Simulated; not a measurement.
# C2H4OSi: nudged elastic band (part 1 of 2)

System: C2H4OSi.
Method: RKS LDA/def2-SVP.

The run did not end well. One setting was made poor on purpose. It belongs to a series of runs on one base structure; here: band between the two ends.

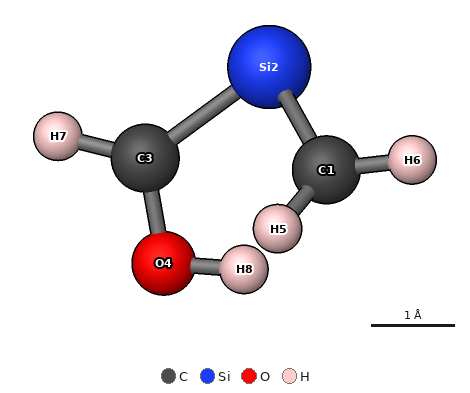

**Figure 1.** The input geometry (ball-and-stick view, seen at a tilt; atoms are numbered from 1 in the order of the input). Bond lengths as drawn: C–H 1.11 Å, C–O 1.29 Å, C–Si 1.79 to 1.88 Å and H–O 1.03 Å.

**The input**
```yaml
crystal:
  periodic: [false, false, false]
  atoms:
    - { symbol: C, position_ang: [-0.770389, 1.005161, -0.334444] }
    - { symbol: Si, position_ang: [-0.041825, 0.743114, 1.278323] }
    - { symbol: C, position_ang: [0.936726, -0.715908, 0.60483] }
    - { symbol: O, position_ang: [0.326305, -1.49192, -0.231556] }
    - { symbol: H, position_ang: [-0.280402, 0.779046, -1.307064] }
    - { symbol: H, position_ang: [-1.594276, 1.736115, -0.449982] }
    - { symbol: H, position_ang: [1.922425, -1.13425, 0.915363] }
    - { symbol: H, position_ang: [-0.498554, -0.921368, -0.475451] }
basis:
  gaussian: { orbitals: def2-SVP }
hamiltonian:
  xc: lda
neb:
  order_check: false
  images: 7
  f_tol: 0.05
  max_iterations: 60
  max_displacement: 0.02
  optimiser: lbfgs
  final_atoms:
    - { symbol: C, position_ang: [-0.83102676, 1.77592129, -0.44864135] }
    - { symbol: Si, position_ang: [-0.5699185, 0.44615185, 0.61874602] }
    - { symbol: C, position_ang: [0.57760201, -0.9070943, 0.28223107] }
    - { symbol: O, position_ang: [0.23118004, -2.17818006, 0.13335753] }
    - { symbol: H, position_ang: [-0.53158478, 1.74972021, -1.5109413] }
    - { symbol: H, position_ang: [-1.44919792, 2.63174026, -0.12711462] }
    - { symbol: H, position_ang: [1.62930533, -0.73741897, 0.62189346] }
    - { symbol: H, position_ang: [0.94365058, -2.78085028, 0.43048818] }
  initial_path:
    images:
      - { positions_ang: [[-0.770389, 1.005161, -0.334444], [-0.041825, 0.743114, 1.278323], [0.936726, -0.715908, 0.60483], [0.326305, -1.49192, -0.231556], [-0.280402, 0.779046, -1.307064], [-1.594276, 1.736115, -0.449982], [1.922425, -1.13425, 0.915363], [-0.498554, -0.921368, -0.475451]] }
      - { positions_ang: [[-0.84154722, 1.20440612, -0.39522342], [-0.05950642, 0.68987605, 1.00377243], [0.9139711, -0.77805116, 0.54367449], [0.29820724, -1.67765423, -0.08242377], [-0.38179036, 1.15069883, -1.35066587], [-1.60612736, 1.91732374, -0.32597854], [1.84743604, -1.09490388, 0.96751601], [-0.17063301, -1.41170548, -0.36065232]] }
      - { positions_ang: [[-0.91270545, 1.40365124, -0.45600284], [-0.07718783, 0.6366381, 0.72922186], [0.8912162, -0.84019432, 0.48251897], [0.27010948, -1.86338845, 0.06670845], [-0.48317873, 1.52235167, -1.39426773], [-1.61797873, 2.09853249, -0.20197509], [1.77244708, -1.05555776, 1.01966903], [0.15728797, -1.90204297, -0.24585365]] }
      - { positions_ang: [[-0.98386367, 1.60289635, -0.51678226], [-0.09486925, 0.58340015, 0.45467129], [0.8684613, -0.90233747, 0.42136346], [0.24201172, -2.04912268, 0.21584068], [-0.58456709, 1.8940045, -1.4378696], [-1.62983009, 2.27974123, -0.07797163], [1.69745813, -1.01621164, 1.07182204], [0.48520896, -2.39238045, -0.13105497]] }
      - { positions_ang: [[-1.0550219, 1.80214147, -0.57756168], [-0.11255066, 0.53016219, 0.18012072], [0.8457064, -0.96448063, 0.36020795], [0.21391396, -2.2348569, 0.3649729], [-0.68595546, 2.26565734, -1.48147147], [-1.64168145, 2.46094998, 0.04603182], [1.62246917, -0.97686552, 1.12397506], [0.81312994, -2.88271793, -0.0162563]] }
      - { positions_ang: [[-0.99902311, 1.79558643, -0.5453316], [-0.22689262, 0.50915961, 0.28977704], [0.7786803, -0.95013405, 0.34071373], [0.21823048, -2.22068769, 0.30706906], [-0.64736279, 2.13667306, -1.48883893], [-1.59356057, 2.50364755, 0.00274521], [1.62417821, -0.91700388, 0.99845466], [0.8457601, -2.85725102, 0.09542982]] }
      - { positions_ang: [[-0.94302433, 1.78903138, -0.51310152], [-0.34123458, 0.48815702, 0.39943337], [0.7116542, -0.93578746, 0.32121951], [0.222547, -2.20651848, 0.24916522], [-0.60877012, 2.00768877, -1.49620638], [-1.54543969, 2.54634512, -0.0405414], [1.62588725, -0.85714224, 0.87293426], [0.87839026, -2.83178411, 0.20711594]] }
      - { positions_ang: [[-0.88702554, 1.78247633, -0.48087143], [-0.45557654, 0.46715444, 0.5090897], [0.6446281, -0.92144088, 0.30172529], [0.22686352, -2.19234927, 0.19126137], [-0.57017745, 1.87870449, -1.50357384], [-1.4973188, 2.58904269, -0.08382801], [1.62759629, -0.7972806, 0.74741386], [0.91102042, -2.8063172, 0.31880206]] }
      - { positions_ang: [[-0.83102676, 1.77592129, -0.44864135], [-0.5699185, 0.44615185, 0.61874602], [0.57760201, -0.9070943, 0.28223107], [0.23118004, -2.17818006, 0.13335753], [-0.53158478, 1.74972021, -1.5109413], [-1.44919792, 2.63174026, -0.12711462], [1.62930533, -0.73741897, 0.62189346], [0.94365058, -2.78085028, 0.43048818]] }
```

Machine: 1 thread of Arm Neoverse N1, 24 GiB of memory available, shared host.

Run as:
```bash
dft run input.yaml --threads 1 --pin off --max-ram 2048MiB --backend cpu --events-out ev --progress --plain --runs-dir out
```

**The program's output**
```
Engine: dft, aarch64-unknown-linux-gnu
Functional definition: SPW92
  exchange = slater_x
  correlation = pw_c
887 factors; their error is unknown
mean field evaluation 1: about -11975.0542 eV, gradient 7.1e1 eV
mean field evaluation 2: about -11923.1748 eV, gradient 1.3e2 eV
mean field evaluation 4: about -11985.5980 eV, gradient 3.4e1 eV
mean field evaluation 8: about -11988.8221 eV, gradient 9.7e-1 eV
mean field evaluation 16: about -11988.7676 eV, gradient 1.7e-3 eV
mean field -11988.76761051 eV, -440.5790834076 hartree, gradient 3.2e-5 eV, S^2 0.000000; 0 other end points of the search recorded, 0 dependent functions left out
the calculation of the forces begins
reference -11988.76763836 eV, -440.5790844311 hartree; 19, 19 occupied and 61, 61 virtual orbitals, 887 factors
887 factors; their error is unknown
mean field evaluation 32: about -11988.4097 eV, gradient 1.3e-2 eV
mean field -11988.40967709 eV, -440.5659295972 hartree, gradient 3.8e-5 eV, S^2 0.000000; 0 other end points of the search recorded, 0 dependent functions left out
[... from here on the field's lines of each further geometry are left out, up to the last ...]
NEB iter   1: max|band force component| = 5.726e2 eV/Å  barrier→ = 79.9353 eV  barrier← = 79.5774 eV  Δτ_max = 0.0200 Å  (256 SCF iters)
NEB iter   2: max|band force component| = 4.177e2 eV/Å  barrier→ = 59.3391 eV  barrier← = 58.9812 eV  Δτ_max = 0.0200 Å  (174 SCF iters)
NEB iter   3: max|band force component| = 3.079e2 eV/Å  barrier→ = 44.1809 eV  barrier← = 43.8230 eV  Δτ_max = 0.0200 Å  (177 SCF iters)
NEB iter   4: max|band force component| = 2.283e2 eV/Å  barrier→ = 32.9272 eV  barrier← = 32.5692 eV  Δτ_max = 0.0200 Å  (176 SCF iters)
NEB iter   5: max|band force component| = 1.703e2 eV/Å  barrier→ = 24.6261 eV  barrier← = 24.2682 eV  Δτ_max = 0.0200 Å  (185 SCF iters)
NEB iter   6: max|band force component| = 1.276e2 eV/Å  barrier→ = 18.4875 eV  barrier← = 18.1296 eV  Δτ_max = 0.0200 Å  (190 SCF iters)
NEB iter   7: max|band force component| = 9.654e1 eV/Å  barrier→ = 13.9307 eV  barrier← = 13.5727 eV  Δτ_max = 0.0200 Å  (198 SCF iters)
NEB iter   8: max|band force component| = 7.349e1 eV/Å  barrier→ = 10.5231 eV  barrier← = 10.1651 eV  Δτ_max = 0.0200 Å  (208 SCF iters)
NEB iter   9: max|band force component| = 5.606e1 eV/Å  barrier→ = 7.9479 eV  barrier← = 7.5900 eV  Δτ_max = 0.0200 Å  (224 SCF iters)
NEB iter  10: max|band force component| = 4.271e1 eV/Å  barrier→ = 5.9818 eV  barrier← = 5.6238 eV  Δτ_max = 0.0200 Å  (224 SCF iters)
NEB iter  11: max|band force component| = 3.288e1 eV/Å  barrier→ = 4.5524 eV  barrier← = 4.1945 eV  Δτ_max = 0.0200 Å  (227 SCF iters)
NEB iter  12: max|band force component| = 2.551e1 eV/Å  barrier→ = 3.5064 eV  barrier← = 3.1485 eV  Δτ_max = 0.0200 Å  (226 SCF iters)
NEB iter  13: max|band force component| = 1.978e1 eV/Å  barrier→ = 2.7258 eV  barrier← = 2.3679 eV  Δτ_max = 0.0200 Å  (226 SCF iters)
NEB iter  14: max|band force component| = 1.517e1 eV/Å  barrier→ = 2.1326 eV  barrier← = 1.7746 eV  Δτ_max = 0.0200 Å  (229 SCF iters)
NEB iter  15: max|band force component| = 1.136e1 eV/Å  barrier→ = 1.6754 eV  barrier← = 1.3175 eV  Δτ_max = 0.0200 Å  (227 SCF iters)
NEB iter  16: max|band force component| = 8.107e0 eV/Å  barrier→ = 1.3203 eV  barrier← = 0.9624 eV  Δτ_max = 0.0200 Å  (228 SCF iters)
NEB iter  17: max|band force component| = 5.268e0 eV/Å  barrier→ = 1.0442 eV  barrier← = 0.6863 eV  Δτ_max = 0.0200 Å  (229 SCF iters)
NEB iter  18: max|band force component| = 3.336e0 eV/Å  barrier→ = 0.9677 eV  barrier← = 0.6097 eV  Δτ_max = 0.0200 Å  (229 SCF iters)
NEB iter  19: max|band force component| = 1.890e0 eV/Å  barrier→ = 0.9209 eV  barrier← = 0.5630 eV  Δτ_max = 0.0200 Å  (229 SCF iters)
NEB iter  20: max|band force component| = 1.157e0 eV/Å  barrier→ = 0.8914 eV  barrier← = 0.5335 eV  Δτ_max = 0.0200 Å  (226 SCF iters)
NEB iter  21: max|band force component| = 1.071e0 eV/Å  barrier→ = 0.8709 eV  barrier← = 0.5129 eV  Δτ_max = 0.0200 Å  (226 SCF iters)
NEB iter  22: max|band force component| = 9.859e-1 eV/Å  barrier→ = 0.8557 eV  barrier← = 0.4978 eV  Δτ_max = 0.0200 Å  (225 SCF iters)
NEB iter  23: max|band force component| = 1.120e0 eV/Å  barrier→ = 0.8469 eV  barrier← = 0.4889 eV  Δτ_max = 0.0180 Å  (226 SCF iters)
NEB iter  24: max|band force component| = 8.286e-1 eV/Å  barrier→ = 0.8368 eV  barrier← = 0.4788 eV  Δτ_max = 0.0200 Å  (226 SCF iters)
NEB iter  25: max|band force component| = 7.505e-1 eV/Å  barrier→ = 0.8302 eV  barrier← = 0.4723 eV  Δτ_max = 0.0200 Å  (226 SCF iters)
NEB iter  26: max|band force component| = 8.531e-1 eV/Å  barrier→ = 0.8260 eV  barrier← = 0.4681 eV  Δτ_max = 0.0128 Å  (226 SCF iters)
NEB iter  27: max|band force component| = 6.357e-1 eV/Å  barrier→ = 0.8220 eV  barrier← = 0.4641 eV  Δτ_max = 0.0200 Å  (229 SCF iters)
NEB iter  28: max|band force component| = 7.693e-1 eV/Å  barrier→ = 0.8229 eV  barrier← = 0.4650 eV  Δτ_max = 0.0137 Å  (228 SCF iters)
NEB iter  29: max|band force component| = 6.516e-1 eV/Å  barrier→ = 0.8171 eV  barrier← = 0.4592 eV  Δτ_max = 0.0200 Å  (228 SCF iters)
NEB iter  30: max|band force component| = 1.028e0 eV/Å  barrier→ = 0.8190 eV  barrier← = 0.4611 eV  Δτ_max = 0.0151 Å  (227 SCF iters)
NEB iter  31: max|band force component| = 6.073e-1 eV/Å  barrier→ = 0.8134 eV  barrier← = 0.4555 eV  Δτ_max = 0.0200 Å  (229 SCF iters)
NEB iter  32: max|band force component| = 8.703e-1 eV/Å  barrier→ = 0.8205 eV  barrier← = 0.4625 eV  Δτ_max = 0.0171 Å  (228 SCF iters)
NEB iter  33: max|band force component| = 6.823e-1 eV/Å  barrier→ = 0.8078 eV  barrier← = 0.4498 eV  Δτ_max = 0.0200 Å  (229 SCF iters)
NEB iter  34: max|band force component| = 1.064e0 eV/Å  barrier→ = 0.8091 eV  barrier← = 0.4511 eV  Δτ_max = 0.0157 Å  (226 SCF iters)
NEB iter  35: max|band force component| = 6.428e-1 eV/Å  barrier→ = 0.8011 eV  barrier← = 0.4432 eV  Δτ_max = 0.0200 Å  (229 SCF iters)
NEB iter  36: max|band force component| = 8.720e-1 eV/Å  barrier→ = 0.8064 eV  barrier← = 0.4485 eV  Δτ_max = 0.0176 Å  (227 SCF iters)
NEB iter  37: max|band force component| = 6.310e-1 eV/Å  barrier→ = 0.7902 eV  barrier← = 0.4323 eV  Δτ_max = 0.0190 Å  (230 SCF iters)
NEB iter  38: max|band force component| = 9.409e-1 eV/Å  barrier→ = 0.7871 eV  barrier← = 0.4291 eV  Δτ_max = 0.0143 Å  (217 SCF iters)
NEB iter  39: max|band force component| = 6.137e-1 eV/Å  barrier→ = 0.7782 eV  barrier← = 0.4202 eV  Δτ_max = 0.0200 Å  (229 SCF iters)
NEB iter  40: max|band force component| = 8.563e-1 eV/Å  barrier→ = 0.7805 eV  barrier← = 0.4225 eV  Δτ_max = 0.0180 Å  (229 SCF iters)
NEB iter  41: max|band force component| = 5.427e-1 eV/Å  barrier→ = 0.7696 eV  barrier← = 0.4117 eV  Δτ_max = 0.0182 Å  (230 SCF iters)
NEB iter  42: max|band force component| = 8.136e-1 eV/Å  barrier→ = 0.7711 eV  barrier← = 0.4132 eV  Δτ_max = 0.0131 Å  (209 SCF iters)
NEB iter  43: max|band force component| = 5.995e-1 eV/Å  barrier→ = 0.7721 eV  barrier← = 0.4141 eV  Δτ_max = 0.0200 Å  (229 SCF iters)
NEB iter  44: max|band force component| = 9.192e-1 eV/Å  barrier→ = 0.7739 eV  barrier← = 0.4159 eV  Δτ_max = 0.0189 Å  (228 SCF iters)
NEB iter  45: max|band force component| = 5.391e-1 eV/Å  barrier→ = 0.7744 eV  barrier← = 0.4165 eV  Δτ_max = 0.0164 Å  (230 SCF iters)
NEB iter  46: max|band force component| = 6.862e-1 eV/Å  barrier→ = 0.7755 eV  barrier← = 0.4176 eV  Δτ_max = 0.0129 Å  (210 SCF iters)
NEB iter  47: max|band force component| = 5.851e-1 eV/Å  barrier→ = 0.7761 eV  barrier← = 0.4182 eV  Δτ_max = 0.0200 Å  (229 SCF iters)
NEB iter  48: max|band force component| = 1.002e0 eV/Å  barrier→ = 0.7773 eV  barrier← = 0.4194 eV  Δτ_max = 0.0198 Å  (227 SCF iters)
NEB iter  49: max|band force component| = 6.076e-1 eV/Å  barrier→ = 0.7775 eV  barrier← = 0.4196 eV  Δτ_max = 0.0138 Å  (230 SCF iters)
NEB iter  50: max|band force component| = 6.487e-1 eV/Å  barrier→ = 0.7778 eV  barrier← = 0.4199 eV  Δτ_max = 0.0125 Å  (209 SCF iters)
NEB iter  51: max|band force component| = 5.523e-1 eV/Å  barrier→ = 0.7779 eV  barrier← = 0.4199 eV  Δτ_max = 0.0200 Å  (222 SCF iters)
NEB iter  52: max|band force component| = 1.064e0 eV/Å  barrier→ = 0.7778 eV  barrier← = 0.4199 eV  Δτ_max = 0.0200 Å  (227 SCF iters)
NEB iter  53: max|band force component| = 6.380e-1 eV/Å  barrier→ = 0.7774 eV  barrier← = 0.4194 eV  Δτ_max = 0.0117 Å  (230 SCF iters)
NEB iter  54: max|band force component| = 6.743e-1 eV/Å  barrier→ = 0.7768 eV  barrier← = 0.4188 eV  Δτ_max = 0.0119 Å  (202 SCF iters)
NEB iter  55: max|band force component| = 5.059e-1 eV/Å  barrier→ = 0.7761 eV  barrier← = 0.4182 eV  Δτ_max = 0.0200 Å  (222 SCF iters)
NEB iter  56: max|band force component| = 1.052e0 eV/Å  barrier→ = 0.7743 eV  barrier← = 0.4163 eV  Δτ_max = 0.0192 Å  (227 SCF iters)
NEB iter  57: max|band force component| = 6.346e-1 eV/Å  barrier→ = 0.7731 eV  barrier← = 0.4152 eV  Δτ_max = 0.0109 Å  (230 SCF iters)
NEB iter  58: max|band force component| = 6.697e-1 eV/Å  barrier→ = 0.7715 eV  barrier← = 0.4136 eV  Δτ_max = 0.0114 Å  (203 SCF iters)
NEB iter  59: max|band force component| = 4.529e-1 eV/Å  barrier→ = 0.7701 eV  barrier← = 0.4121 eV  CI = image 4  Δτ_max = 0.0092 Å  (215 SCF iters)
the calculation of the forces begins
reference -11988.27998387 eV, -440.5611634592 hartree; 19, 19 occupied and 61, 61 virtual orbitals, 887 factors
these checks for a lower state are left out or cut short: starts, cluster_reference, orbital_swaps, neighbouring_geometries, increment
887 factors; their error is unknown
mean field -11988.38915740 eV, -440.5651755123 hartree, gradient 1.9e-5 eV, S^2 0.000000; 0 other end points of the search recorded, 0 dependent functions left out
the calculation of the forces begins
reference -11988.38918683 eV, -440.5651765938 hartree; 19, 19 occupied and 61, 61 virtual orbitals, 887 factors
NEB iter  60: max|band force component| = 5.139e-1 eV/Å  barrier→ = 0.7695 eV  barrier← = 0.4115 eV  CI = image 4  Δτ_max = 0.0075 Å  (196 SCF iters)
```

Cost: the LDA/def2-SVP path search behind this (8 atoms in its input) lasted 12 min of wall time on one thread of Arm Neoverse N1. The machine was shared, and the program was a development build.
